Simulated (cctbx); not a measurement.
# Bonding in the diffraction of Ca₃GeO

Ca₃GeO, cubic, space group Pm3̄m (No. 221); a = 4.746 Å. Static structure factors of the conventional cell, from a density by PBE in GPAW (a 550 eV cutoff and 5 × 5 × 5 k-points), are set against those of free spherical atoms at the same places. The cell and the atoms were relaxed with PBE first.

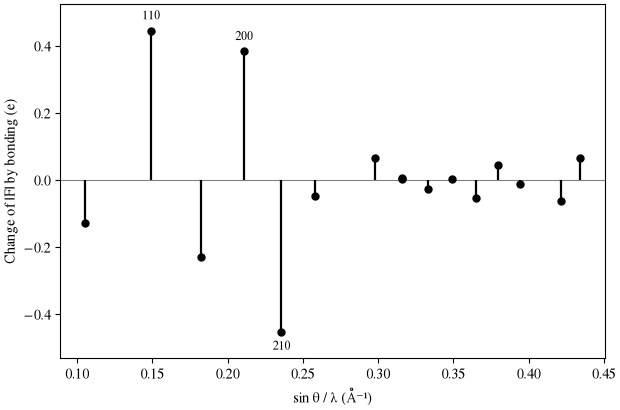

Among the reflections shown the largest change is on 210: |F| goes from 5.91 to 5.46 e, a change of −7.6 %. Past 0.30 Å⁻¹ no reflection shown changes by more than 0.07 e. Bonding rearranges the outer electrons, which are spread out and therefore scatter to small angles alone.

```
reflection  d (Å)  free atoms (e)  crystal (e)  change (e)
       100  4.746            5.00         4.87      −0.127
       110  3.356           18.24        18.68       0.446
       111  2.740           64.73        64.50      −0.228
       200  2.373           72.60        72.98       0.384
       210  2.123            5.91         5.46      −0.452
       211  1.938           15.38        15.33      −0.048
       220  1.678           61.53        61.60       0.066
       221  1.582            6.34         6.34       0.003
```

Whether Ca₃GeO takes this structure at room conditions isn't tested here.

Unless a measurement is named, the values are calculated.

Wall times in the study that this comes from, which may hold more runs than are used here (Ca3GeO), on shared hosts:

| program | run | level | atoms | k-mesh | cutoff | hardware | wall time |
| --- | --- | --- | --- | --- | --- | --- | --- |
| GPAW | SCF and density | PBE | 5 | 5×5×5 | 550 eV | 4 MPI ranks of Arm Neoverse V1 | 9.6 s |
| cctbx | structure factors | – | – | – | – | 1 thread of Arm Neoverse V1 | 0.29 s |

Each time is that of one step. Some steps read the files of earlier runs, which need not all be listed here.
